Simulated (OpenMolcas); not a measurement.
# BN (boron nitride): ROHF/cc-pVDZ (PCM ethanol)

Aim: a geometry optimisation of BN (boron nitride). 

The results are computed with OpenMolcas 26.06.

5 further runs of the same task are left out: 1 that didn't finish, 4 set aside as unsound or not needed.

## 1. The molecule

BN has 2 atoms, charge 0, and is taken as a triplet. As SMILES, `B#N`. All atoms were displaced at random from a relaxed shape. The run starts from this shape.

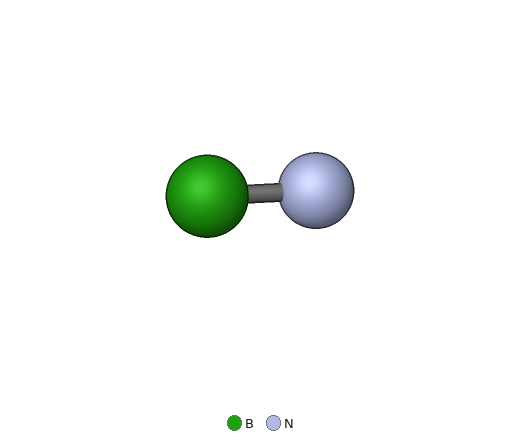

The structure, seen from a chosen angle (boron green, nitrogen light blue).

## 2. A geometry optimisation at ROHF/cc-pVDZ (PCM ethanol)

calc.input

```
>>> EXPORT MOLCAS_PRINT=2

&gateway
  basisset
  B.cc-pVDZ....
  B1 0.021955 0.011859 0.048380 angstrom
  End of Basis
  basisset
  N.cc-pVDZ....
  N2 -0.022846 -0.010687 1.250805 angstrom
  End of Basis
  rf-input
  PCM-Model
  Solvent=ethanol
  End of RF-Input
>>> EXPORT MOLCAS_MAXITER=50
>>> Do While

&seward

&scf
  uhf
  spin=3
  prorbitals=1 1

&rasscf
  fileorb=$Project.UnaOrb
  spin=3
  nactel=2 0 0
  inactive=5
  ras2=2
  outorbitals=Canonical
  orblisting=NoCore

&slapaf
>>> EndDo
```

Started as:

```bash
export MOLCAS_MEM=1860
pymolcas calc.input > calc.log
```

Log:

```text
--- Start Module: gateway ---

                                              &GATEWAY

                       available to each process: 1.9 GB of memory, 1 thread

++    Symmetry information:
      ---------------------

                    Character Table for C1

                             E
                    a        1  x, y, xy, Rz, z, xz, Ry, yz, Rx, I
--

++    Basis set information:
      ----------------------

      Basis set label: B.CC-PVDZ.........

      Electronic valence basis set:
      ------------------
      Associated Effective Charge   5.000000 au
      Associated Actual Charge      5.000000 au
      Nuclear Model: Point charge

      Shell  nPrim  nBasis  Cartesian Spherical Contaminant
         s       9       3        X
         p       4       2        X
         d       1       1                 X

      Basis set label: N.CC-PVDZ.........

      Electronic valence basis set:
      ------------------
      Associated Effective Charge   7.000000 au
      Associated Actual Charge      7.000000 au
      Nuclear Model: Point charge

      Shell  nPrim  nBasis  Cartesian Spherical Contaminant
         s       9       3        X
         p       4       2        X
         d       1       1                 X
--

++    Molecular structure info:
      -------------------------

                    ************************************************
                    **** Cartesian Coordinates / bohr, angstrom ****
                    ************************************************

     Center  Label                x              y              z                     x              y              z
        1      B1               0.041489       0.022410       0.091425              0.021955       0.011859       0.048380
        2      N2              -0.043173      -0.020196       2.363679             -0.022846      -0.010687       1.250805
--

            Nuclear Potential Energy             15.38982618 au

--- Stop Module: gateway /rc=_RC_ALL_IS_WELL_ ---

>>> EXPORT MOLCAS_MAXITER = 50

--- Start Module: seward ---

                                              &SEWARD

                       available to each process: 1.9 GB of memory, 1 thread

               SEWARD will generate:
                  Multipole Moment integrals up to order  2
                  Kinetic Energy integrals
                  Nuclear Attraction integrals (point charge)
                  One-Electron Hamiltonian integrals
                  Velocity integrals
                  Reaction Field integrals (PCM)
                  Orbital angular momentum around ( -0.0059  -0.0014   1.3635 )
                  Velocity quadrupole around ( -0.0059  -0.0014   1.3635 )
                  Two-Electron Repulsion integrals

                   Integrals are discarded if absolute value <: 1.00E-14
                   Integral cutoff threshold is set to       <: 1.00E-16

            Nuclear Potential Energy             15.38982618 au

      Basis set specifications :
      Symmetry species         a
      Basis functions           28

--- Stop Module: seward /rc=_RC_ALL_IS_WELL_ ---

--- Start Module: scf ---

                                                &SCF

                       available to each process: 1.9 GB of memory, 1 thread

++    Input section:
      --------------

      Header of the integral files:

      Cartesian coordinates in angstrom:
      -----------------------------------------------------
      No.  Label        X            Y            Z
      -----------------------------------------------------
       1   B1         0.02195500   0.01185900   0.04838000
       2   N2        -0.02284600  -0.01068700   1.25080500
      -----------------------------------------------------
      Nuclear repulsion energy =   15.38982618
--

++    Orbital specifications:
      -----------------------

      Symmetry species               1
                                     a
      Frozen orbitals                0
      Start temperature = 0.500
      End temperature   = 0.010
      Temperature Factor= 0.460
      Deleted orbitals               0
      Total number of orbitals      28
      Number of basis functions     28
--

      Molecular charge                           0.000

      Polarizable Continuum Model (PCM) activated
      Solvent: ethanol
      Version: Dielectric
      Average area for surface element on the cavity boundary: 0.4000 angstrom^2
      Minimum radius for added spheres: 0.2000 angstrom
      Calculation type: equilibrium

++    Optimization specifications:
      ----------------------------

      SCF Algorithm: Conventional USCF
      D(i)-D(i-1) density differences are used
      Number of density matrices in core                 5
      Maximum number of NDDO SCF iterations            400
      Maximum number of HF SCF iterations              400
      Threshold for SCF energy change             1.00E-09
      Threshold for density matrix                1.00E-04
      Threshold for Fock matrix                   1.50E-04
      Threshold for linear dependence             1.00E-09
      Threshold at which DIIS is turned on        1.50E-01
      Maximum depth in the DIIS procedure                5
      Maximum depth in the BFGS Hessian update          30
      Threshold at which QNR/C2DIIS is turned on  7.50E-02
      Threshold for Norm(delta) (QNR/C2DIIS)      1.00E-03
      All orbitals punched on: UHFORB
--

      Input vectors read from INPORB
      Orbital file label: *Guess orbitals

++ Convergence information
                               UHF SCF        iterations: Energy and convergence statistics

[... 25 lines left out ...]
       Convergence after  21 Iterations
[... 3 lines left out ...]
 *                                             SCF/KS-DFT Program, Final results                                             *
 *                                                       Final Results                                                       *
[... 73 lines left out ...]
      Title: Natural orbitals
[... 22 lines left out ...]
      Dipole Moment (debye):
[... 32 lines left out ...]
      Nuclear repulsion energy =   15.38982618
[... 68 lines left out ...]
      Title:UHF natural orbitals
[... 7 lines left out ...]
                                         RASSCF iterations: Energy and convergence statistics
[... 9 lines left out ...]
      Convergence after 11 iterations
[... 7 lines left out ...]
      Note: transformation to natural orbitals
[... 2 lines left out ...]
      printout of CI-coefficients larger than  0.05 for root  1
      energy=     -78.991032
      conf/sym  11     Coeff  Weight
[... 2 lines left out ...]
      Natural orbitals and occupation numbers for root  1
[... 3 lines left out ...]
      *                                                    Final results                                                     *
[... 2 lines left out ...]
++    Final optimization conditions:
[... 3 lines left out ...]
      RASSCF energy for state  1                    -78.99103222
[... 9 lines left out ...]
      Final state energy(ies):
[... 2 lines left out ...]
::    RASSCF root number  1 Total energy:    -78.99103222
[... 16 lines left out ...]
      Von Neumann Entropy (Root   1) =  1.00000
[... 30 lines left out ...]
      Dipole Moment (debye):
[... 31 lines left out ...]
      Natural orbitals for root   1 are written to the RASORB.1 file
      Spin density orbitals for root   1 are written to the SPDORB.1 file
[... 63 lines left out ...]
 Convergence test a la Schlegel.
 Convergence criterion on gradient/para.<=: 3.0E-04
 Convergence criterion on step/parameter<=: 3.0E-04
 Convergence criterion on energy change <=: 0.0E+00
[... 17 lines left out ...]
  force constant weighted redundant internal coordinates.
[... 16 lines left out ...]
Iter      Energy       Change     Norm      Max    Element    Max     Element     Final Energy Update Update   Index
[... 4 lines left out ...]
       +  Value      Threshold Converged? +  Value      Threshold Converged? +
[... 6 lines left out ...]
 Convergence not reached yet!
[... 67 lines left out ...]
Iter      Energy       Change     Norm      Max    Element    Max     Element     Final Energy Update Update   Index
[... 5 lines left out ...]
       +  Value      Threshold Converged? +  Value      Threshold Converged? +
[... 6 lines left out ...]
 Convergence not reached yet!
[... 52 lines left out ...]
Iter      Energy       Change     Norm      Max    Element    Max     Element     Final Energy Update Update   Index
[... 6 lines left out ...]
       +  Value      Threshold Converged? +  Value      Threshold Converged? +
[... 6 lines left out ...]
 Convergence not reached yet!
[... 51 lines left out ...]
Iter      Energy       Change     Norm      Max    Element    Max     Element     Final Energy Update Update   Index
[... 7 lines left out ...]
       +  Value      Threshold Converged? +  Value      Threshold Converged? +
[... 6 lines left out ...]
 Convergence not reached yet!
[... 50 lines left out ...]
Iter      Energy       Change     Norm      Max    Element    Max     Element     Final Energy Update Update   Index
[... 8 lines left out ...]
       +  Value      Threshold Converged? +  Value      Threshold Converged? +
[... 6 lines left out ...]
 Geometry is converged in   5 iterations to a Minimum Structure
[... 7 lines left out ...]
  Geometrical information of the final structure
[... 2 lines left out ...]
  NOTE: on convergence the final predicted structure will be printed here.
[... 3 lines left out ...]
 * Nuclear coordinates of the final structure / bohr     *
[... 6 lines left out ...]
 * Nuclear coordinates of the final structure / angstrom *
[... 63 lines left out ...]
      Nuclear repulsion energy =   14.25622451
[... 40 lines left out ...]
      highest root included in the CI            1
      max. size of the explicit Hamiltonian      1
--

++    Optimization specifications:
      ----------------------------

      RASSCF algorithm: Conventional
      Maximum number of macro iterations       200
      Maximum number of SX iterations          100
      Threshold for RASSCF energy            1.000E-08
      Threshold for max MO rotation          1.000E-01
      Threshold for max BLB element          1.000E-04
      Level shift parameter                  5.000E-01
      Make Quasi-Newton update

      Polarizable Continuum Model (PCM) activated
      Solvent: ethanol
      Version: Dielectric
      Average area for surface element on the cavity boundary: 0.4000 angstrom^2
      Minimum radius for added spheres: 0.2000 angstrom
      Calculation type: equilibrium

      Reaction field from state:            1
--
      Starting CI array(s) will be read from file

      File JOBOLD not found -- use JOBIPH.
      The MO-coefficients are taken from the file:
      JOBIPH
      Title:(No title given)

      Total molecular charge    0.00

      ************************************************************************************************************************
      *                                            Wave function control section                                             *
      ************************************************************************************************************************

                                         RASSCF iterations: Energy and convergence statistics
                                         ----------------------------------------------------

          iter iter root      energy       change     param      element    value   shift minimum  type update hh:mm:ss
 Nr of preliminary CI iterations:   1
        1   1    3    1   -79.00494999    0.00E+00  -9.35E-06    3  22 1 -1.89E-05   0.29   0.00    SX    NO    0:00:00
        2   1    3    1   -79.00495000   -1.04E-09  -5.71E-06    5  11 1  5.58E-06   0.29   0.00    SX    NO    0:00:00
        3   1    3    1   -79.00495000   -1.53E-10  -5.71E-06    4  14 1  3.56E-06   0.29   0.00    SX    NO    0:00:00
        4   1    3    1   -79.00495000   -6.84E-11  -5.72E-06    5   6 1 -2.85E-06   0.29   0.00    SX    NO    0:00:00
      Convergence after  4 iterations
        5   1    3    1   -79.00495000   -4.63E-11  -5.72E-06    5   6 1 -2.85E-06   0.29   0.00    SX    NO    0:00:00

      ************************************************************************************************************************
                                                      Wave function printout:
                       occupation of active orbitals, and spin coupling of open shells (u,d: Spin up or down)
      ************************************************************************************************************************

      Note: transformation to natural orbitals
      has been made, which may change the order of the CSFs.

      printout of CI-coefficients larger than  0.05 for root  1
      energy=     -79.004950
      conf/sym  11     Coeff  Weight
             1  uu   1.00000 1.00000

      Natural orbitals and occupation numbers for root  1
      sym 1:   1.000000   1.000000

      ************************************************************************************************************************
      *                                                    Final results                                                     *
      ************************************************************************************************************************

++    Final optimization conditions:
      ------------------------------

      Average CI energy                             -79.00495000
      RASSCF energy for state  1                    -79.00495000
      Super-CI energy                                -0.00000000
      RASSCF energy change                           -0.00000000
      Max change in MO coefficients              -4.019E-06
      Max non-diagonal density matrix element    -5.717E-06
      Maximum BLB matrix element                 -2.846E-06
      (orbital pair   5,   6 in symmetry   1)
      Norm of electronic gradient            3.619E-06
--

      Final state energy(ies):
      ------------------------

::    RASSCF root number  1 Total energy:    -79.00495000

++    Molecular orbitals:
      -------------------

      All orbitals are eigenfunctions of the PT2 Fock matrix

      Molecular orbitals for symmetry species 1: a

      Orbital                 1         2         3         4         5         6         7
      Energy           -15.5731   -7.6779   -1.0742   -0.5331   -0.4244   -0.2130   -0.2007

     1 B1     1s         0.0001   -1.0003    0.0172    0.0033    0.0000   -0.0000   -0.0214
[... 26 lines of this table left out ...]
    28 N2     *d2+       0.0000   -0.0000   -0.0002   -0.0001    0.0005   -0.0014   -0.0002
--

      Von Neumann Entropy (Root   1) =  1.00000

      Mulliken population analysis for root number:  1
      -----------------------------------------------

++    Molecular charges:
      ------------------

      Mulliken charges per centre and basis function type
      ---------------------------------------------------

                B1      N2
      1s       2.0006  2.0013
      2s       1.3677  1.8236
      2px      0.4877  1.0680
[... 13 lines of this table left out ...]
      N-E      0.2329 -0.2329

      Total electronic charge=   12.000000

      Total            charge=   -0.000000
--

      Expectation values of various properties for root number:  1
      -----------------------------------------------------------

++    Molecular properties:
      ---------------------

      Charge (e):
                      =   -0.0000
      Dipole Moment (debye):
      Origin of the operator (angstrom)=   -0.0033   -0.0009    0.7273
                   X=  1.2359E-01               Y=  6.2915E-02               Z= -3.3213E+00           Total=  3.3242E+00
      Quadrupole Moment (debye*angstrom):
      Origin of the operator (angstrom)=   -0.0033   -0.0009    0.7273
                  XX= -1.0980E+01              XY= -9.9288E-01              XZ=  6.4662E-03              YY= -1.0708E+01
                  YZ= -1.9389E-02              ZZ= -1.1654E+01
      In traceless form (debye*angstrom)
                  XX=  2.0102E-01              XY= -1.4893E+00              XZ=  9.6993E-03              YY=  6.0834E-01
                  YZ= -2.9084E-02              ZZ= -8.0936E-01
--

      Mulliken spin population analysis for root number:  1
      ---------------------------------------------------

++    Molecular charges:
      ------------------

      Mulliken spin population per centre and basis function type
      ---------------------------------------------------

                B1      N2
      1s       0.0000  0.0000
      2s       0.5355 -0.0013
      2px      0.1262  0.3115
[... 11 lines of this table left out ...]
      Total    1.2326  0.7674

      Total electronic spin=    2.000000
--

      Canonical orbitals are written to the RASORB file
      Natural orbitals for root   1 are written to the RASORB.1 file
      Spin density orbitals for root   1 are written to the SPDORB.1 file

--- Stop Module: last_energy /rc=_RC_ALL_IS_WELL_ ---
--- Module last_energy spent 1 second ---

>>> END DO

.##################.
.# Happy landing! #.
.##################.

    Timing: Wall=17.18 User=14.76 System=2.34
```

Run time: 18 s. Hardware: 1 thread of Arm Neoverse V2, shared host; peak memory 0.38 GiB.

The path in brief:

| step | energy from the first frame kept (eV) | largest force (eV/Å) |
| --- | --- | --- |
| 0 | 0.0000 | 8.7886 |
| 1 | -0.3730 | 0.9829 |
| 2 | -0.3787 | 0.1089 |
| 3 | -0.3787 | 0.0615 |
| 4 | -0.3787 | 0.0578 |

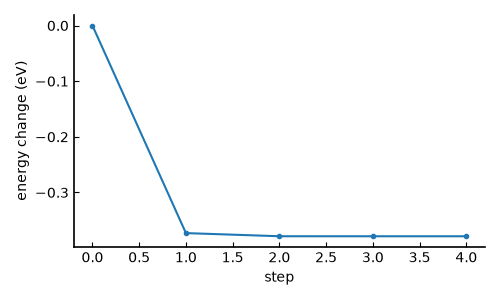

Energy along the run.

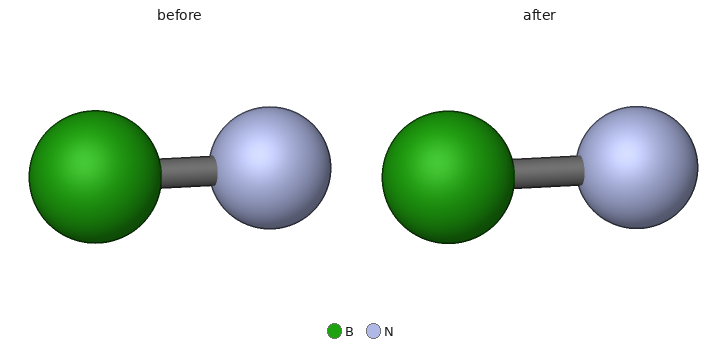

Before and after, at one scale.

After the run. Bond lengths: B1–N2 1.299 Å.

## 3. What came out

Level: ROHF/cc-pVDZ (PCM ethanol).

```
               quantity         value
total energy at the end  -79.00495 Eh
          dipole moment        3.32 D
            bond length       1.299 Å
```

**Reading.** At the final geometry: Bond lengths: B1–N2 1.299 Å. The optimisation took 4 steps and changed the energy by -0.379 eV.
